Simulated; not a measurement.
# Counting the atoms in a cell of GeI₂

GeI₂ in the orthorhombic space group Pmmn, with a = 4.028 Å, b = 7.654 Å and c = 7.293 Å. The picture shows the structure after relaxing cell and atoms with PBEsol.

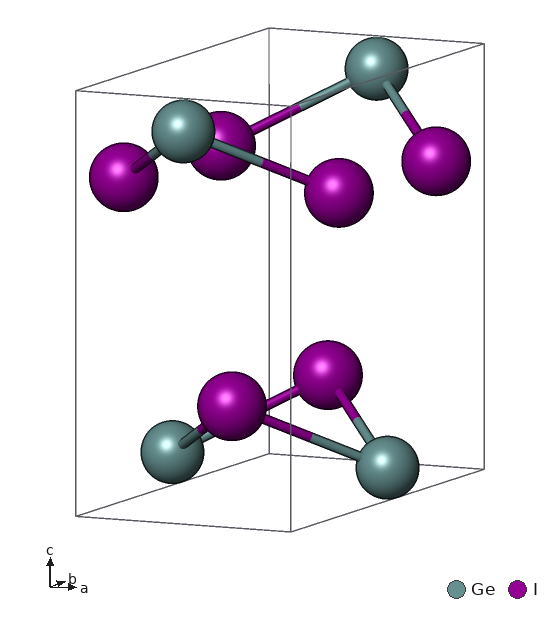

The picture shows more atoms than one cell owns: a corner is shared by eight cells, an edge by four and a face by two. That gives:

| element | place | drawn | share of each | atoms |
| --- | --- | --- | --- | --- |
| Ge | on a face | 4 | 1/2 | 2 |
| I | on a face | 4 | 1/2 | 2 |
| I | inside | 2 | 1 | 2 |

So the cell holds 2 Ge and 4 I, which is two formula units of GeI₂.

Its volume is 224.85 Å³ and the atoms in it weigh 652.88 u, so the density is 652.88 × 1.6605 / 224.85 = 4.82 g/cm³.

The structure was constructed for the calculation and doesn't come from an experiment.

Cost of the run (cell relaxation, PBEsol, GeI2, 6 atoms, k-mesh 8×4×4, cutoff 420 eV): 44 s of wall time on 4 threads of Arm Neoverse V2, shared host.
